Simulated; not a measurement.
# Errors in the atomisation enthalpy at 298 K

6 molecules; the atomisation enthalpy at 298 K in kJ/mol, computed less measured. Shapes, held fixed at every level: PBE0-D4/def2-TZVP. Flexible molecules stand in one conformer, not always the lowest. Thermal terms are harmonic and unscaled (PBE0-D4/def2-TZVP); the spin-orbit lowering of the free atoms is taken from their spectra. Programs: an electronic-structure code. Measured values: Active Thermochemical Tables, CRC Handbook of Chemistry and Physics, NIST-JANAF tables.

Levels: A = HF/def2-TZVPP; B = BHLYP-D4/def2-TZVPP; C = CCSD/def2-TZVPP.

```csv
molecule,from tabulated heats,A,B,C
BOF (fluoro(oxo)borane),1501,-454,-117,-108
SiH2F2 (SMILES F[SiH2]F),1836,-461,-90,-85
C2H5NO (acetamide),3484,-1100,-135,-175
"C3H6I2 (1,2-diiodopropane)",3637,-1061,-123,-162
C3H8 (propane),3999,-975,-73,-123
C3H7NO (SMILES CN(C)C=O),4591,-1398,-156,-212
```

Q: Sum up the errors.

A: 
```json
{"level": "HF/def2-TZVPP", "kind": "Hartree–Fock", "mean error": "-908.2", "mean absolute error": "908.2", "worst case": "C3H7NO"}
{"level": "BHLYP-D4/def2-TZVPP", "kind": "global hybrid", "mean error": "-115.7", "mean absolute error": "115.7", "worst case": "C3H7NO"}
{"level": "CCSD/def2-TZVPP", "kind": "coupled cluster or CI", "mean error": "-144.2", "mean absolute error": "144.2", "worst case": "C3H7NO"}
```

On this set BHLYP-D4/def2-TZVPP has the smallest mean absolute error and HF/def2-TZVPP the largest. HF/def2-TZVPP is too low in 6 of 6; BHLYP-D4/def2-TZVPP is too low in 6 of 6; CCSD/def2-TZVPP is too low in 6 of 6. The heats of C3H6I2 come from older tables and can be uncertain by 10 kJ/mol or more. The molecules' own spin-orbit binding is left out, so errors for heavy halides read too negative. Heats of the atoms come from ATcT where it has them, that of boron, 570 kJ/mol, from recent work. The tabulated values of BOF, SiH2F2 are in doubt (older tables, estimates, or at odds with other calculations) and kept here. Over the 4 molecules whose values aren't doubted the mean absolute errors are A 1133.5; B 121.8; C 168.0. Hartree–Fock lacks correlation and underbinds. Correlated wave functions converge slowly with the basis. CCSD also lacks the triples, which bind further. For atoms past krypton def2 sets carry core potentials with scalar relativity. Outer-core shells of I are correlated, in sets that cover them unevenly. The set is small.

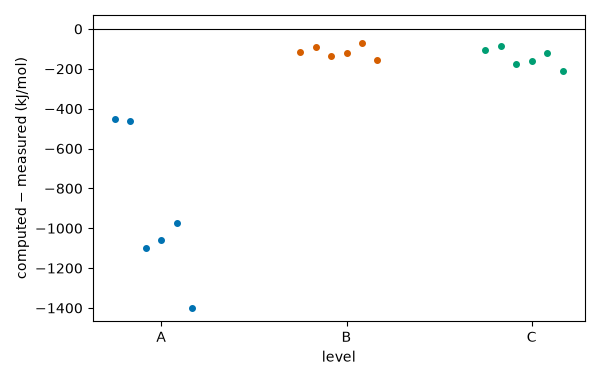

Errors of each level, one point a molecule.

Timing: 18 timed runs behind this (inputs of 3 to 12 atoms) took 0.6 s to 2.3 min of wall time each (median 7.5 s), on 2 to 4 threads of various AMD EPYC and Arm Neoverse processors (where recorded), plus one NVIDIA H100 GPU for 3 of the runs. Among them: BHLYP-D4/def2-TZVPP single point (6 runs), 0.6 to 7 s each on 2 to 4 threads, plus one NVIDIA H100 GPU for one of the runs; PBE0-D4/def2-TZVP vibrational analysis (6 runs), 4.1 s to 2.3 min each on 2 to 4 threads, plus one NVIDIA H100 GPU for one of the runs. Launch command of the longest: `dft run in.yaml --threads 2 --pin off --events-out ev --progress --plain --max-ram 32768MiB --backend cuda --devices 0, --max-vram 18GiB`. The times give a sense of scale, and aren't a controlled comparison. Some hosts and some GPUs were shared, and the program was a development build.
